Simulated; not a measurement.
# 2H-VSe2 monolayer in a perpendicular field, part 3 of 3

What dipole does a perpendicular field induce in the 2H-VSe2 monolayer, and does the gap follow? A positive field points along +c.

Plane-wave DFT, PBE-D3(BJ), built-in PAW (set soft_1); PAW set soft_1.

So far, gap along the path (eV): step 3 (atoms held, field 0) 0.132.

## Step 4: Single point, field 0.1 V/Å

Input file input.yaml:

```yaml
crystal:
  lattice:
    - [3.2941238272, 0.0, 0.0]
    - [-1.6470619136, 2.8527949176, 0.0]
    - [0.0, 0.0, 21.2048737561]
  atoms:
    - { symbol: Se, position: [0.3333333333, 0.6666666667, 0.4244307277], spin: -0.04 }
    - { symbol: V, position: [0.0, 0.0, 0.5], spin: 0.88 }
    - { symbol: Se, position: [0.3333333333, 0.6666666667, 0.5755692723], spin: -0.04 }
magnetization:
  spin_polarized: true
kpoints:
  mp_grid: { grid: [18, 18, 1] }
  band_path:
    path: [[0, 0, 0], [0.5, 0, 0], [0.33333333, 0.33333333, 0], [0, 0, 0]]
    npoints: 16
hamiltonian:
  xc: pbe
  dispersion: d3bj
  pseudopotentials: { kind: paw, paw: { folder: soft_1 } }
scf:
  occupations: { method: fermi_dirac, width: 0.02585 }
  convergence: { dr2_threshold: 1.0e-10 }
efield:
  axis: 3
  dipole_correction: true
  ramp_position: 0.9293
  ramp_width: 0.1415
  amplitude: 0.1
output:
  write_potential: true
  write_density: true
  volumetric_format: npy
```

On the command line:

```
dft run input.yaml --threads 2 --pin off --max-ram 3072MiB --backend cpu --events-out ev --progress --plain --runs-dir out
```

Numbers of over 12 decimals in the logs are rounded to 6 here.

The log of the run:

```text
[...]
Crystal: 3 atoms, lattice volume = 199.272 Å³
Basis set: ecut = 420 eV, 3983 PW (Γ)
Bands: 28, of which v1, the nominal top of the filled ones, is band 23 counted from 1 (22 counted from 0)
Symmetry: 6 space group operations
k-points: 37 of 324 (time reversal used)
[...]
Starting moments: Σ|m| = 0.96 μB on 3 of 3 sites
[...]
k-point 1 ↑: bands = [... 19 lower, -2.4030, -1.5299, -1.4685, -0.9098, 1.8358, 1.8640, 2.0044, 2.0419, ... 1 higher]
  k-point 2 ↑: bands = [... 19 lower, -2.3369, -1.6841, -1.4990, -0.9553, 1.4110, 1.4826, 1.8013, 2.1229, ... 1 higher]
  k-point 36 ↓: bands = [... 19 lower, -3.7888, -3.7659, -2.0583, 0.1262, 1.1974, 1.7039, 2.0116, 2.9442, ... 1 higher]
[key lines of the parts left out:]
SCF converged after 14 iterations
Magnetization: 0.9972 μB (22.9986 up, 22.0014 down)
Free energy (F): -13853.689280 eV
Fermi energy:    -0.732268 eV
Dipole field:    D = 0.026083 V/Å  (p = 0.028723 e·Å, saw-weighted, corrected)
```

Wall time 45 s (2 threads of Arm Neoverse V1, shared host); peak memory 0.71 GiB; 86 s of CPU time.

The dipole is 0.0287 e·Å, and the gap 0.132 eV.

## Step 5: Atoms held, field -0.1 V/Å

input.yaml, as its differences from that of step 4:

```diff
@@ -28,3 +28,3 @@
   ramp_width: 0.1415
-  amplitude: 0.1
+  amplitude: -0.1
 output:
```

The log of the run:

```text
[...]
Crystal: 3 atoms, lattice volume = 199.272 Å³
Basis set: ecut = 420 eV, 3983 PW (Γ)
Bands: 28, of which v1, the nominal top of the filled ones, is band 23 counted from 1 (22 counted from 0)
Symmetry: 6 space group operations
k-points: 37 of 324 (time reversal used)
[...]
Starting moments: Σ|m| = 0.96 μB on 3 of 3 sites
[...]
k-point 1 ↑: bands = [... 19 lower, -2.4029, -1.5298, -1.4684, -0.9096, 1.8359, 1.8641, 2.0046, 2.0421, ... 1 higher]
  k-point 2 ↑: bands = [... 19 lower, -2.3367, -1.6839, -1.4989, -0.9551, 1.4112, 1.4828, 1.8014, 2.1231, ... 1 higher]
  k-point 36 ↓: bands = [... 19 lower, -3.7887, -3.7658, -2.0581, 0.1264, 1.1975, 1.7041, 2.0117, 2.9444, ... 1 higher]
[key lines of the parts left out:]
SCF converged after 14 iterations
Magnetization: 0.9972 μB (22.9986 up, 22.0014 down)
Free energy (F): -13853.689280 eV
Fermi energy:    -0.732111 eV
Dipole field:    D = -0.026083 V/Å  (p = -0.028723 e·Å, saw-weighted, corrected)
```

Wall time 41 s (2 threads); peak memory 0.72 GiB; 82 s of CPU time.

The dipole is -0.0287 e·Å, and the gap 0.132 eV.

## Step 6: Response, atoms held

This step: plane-wave DFT, PBE-D3(BJ), built-in PAW (set soft_1); response to a field along the normal, atoms held; PAW set soft_1.

The dipoles give the slope, and the difference of two potentials shows where the field is screened.

Numbers from this step:

| Quantity | Value |
| --- | --- |
| equivalent conductor thickness p/(ε₀AE) | 5.531 Å |
| distance between the outer atoms | 3.205 Å |

Dipole of the cell against applied field:

```csv
applied field (V/Å),dipole of the cell (e·Å)
-0.1000,-0.0287
0.0000,2.2e-7
0.1000,0.0287
```

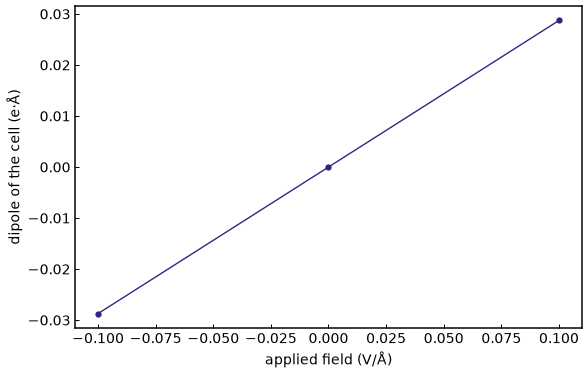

Dipole of the cell, plotted against applied field.

The total moment stays at 0.997 μB for applied field from -0.1 to 0.1 V/Å.

Local field over the applied field, running mean. From the potentials at -0.1 and 0.1 V/Å; running mean over 2.5 Å. Table of local field over applied field by z:

```csv
z (Å),local field over applied field
5,0.995
6,0.960
7,0.780
8,0.438
9,0.127
10,0.0370
11,0.0291
12,0.0918
13,0.365
14,0.716
15,0.941
16,0.992
17,0.999
```

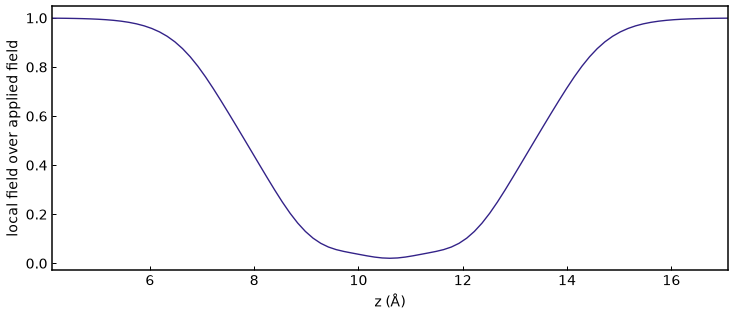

Local field over applied field, plotted against z.

Electrons, planar mean, per unit field. Induced electron density against z:

```csv
z (Å),induced electron density (e/Å³ per V/Å)
5,2.1e-5
6,1.9e-4
7,0.00129
8,0.00362
9,7.4e-4
10,-9.6e-4
11,9.4e-4
12,-8.0e-4
13,-0.00306
14,-0.00180
15,-2.9e-4
16,-3.4e-5
17,-3.4e-6
```

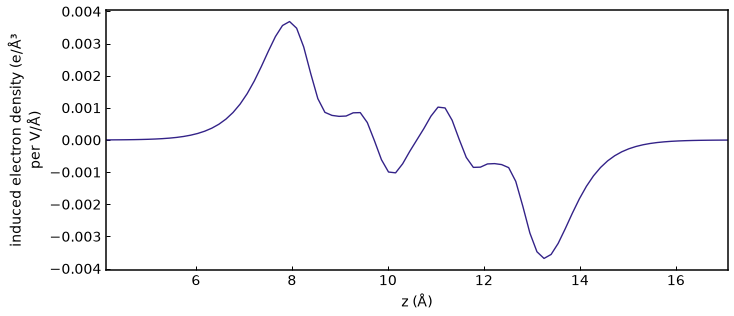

Induced electron density, plotted against z.

By hand: between -0.1 and 0.1 V/Å the dipole changes by 0.05745 e·Å, a slope of 0.2872 e·Å²/V. A perfect conductor of thickness t has p = ε₀AEt, so t = 180.95 × 0.2872 / 9.397 = 5.53 Å (e/ε₀ = 180.95 V·Å, A in Å²).

The induced dipole is that of a conductor 5.53 Å thick.

## Step 7: Summary of results

| Property | Result |
| --- | --- |
| gap without field | 0.132 eV |
| ionisation energy, upper face | 5.45 eV |
| electron affinity, upper face | 5.32 eV |
| equivalent conductor thickness, atoms held | 5.53 Å |

The induced dipole equals that of a perfect conductor 5.53 Å thick, while the outer atoms lie 3.20 Å apart; an out-of-plane ε follows only once a thickness t is chosen, by 1 − 1/ε = 5.53 Å / t. The gap stays within 0.01 eV of 0.13 eV over the fields run, up to 0.1 V/Å in size. Semilocal functionals give gaps that are too small, and excitons are not included. The magnetic order is the one reached from the typed start; other orders were not compared. Spin-orbit coupling is left out.

[Logs are printed without paths, hosts, clocks, repeated set-up lines and the standing remarks that a program may print on its own settings, such as how far it seeks lower states.]

[Hosts, paths, dates, database ids (printed as entryN), source tags and the programs' standing remarks are cut or masked in the printed files.]

[Maps of the electrostatic potential energy from the program leave out the sawtooth potential of an applied field or a dipole correction, so their vacuum need not be flat; planar profiles and work functions include it.]
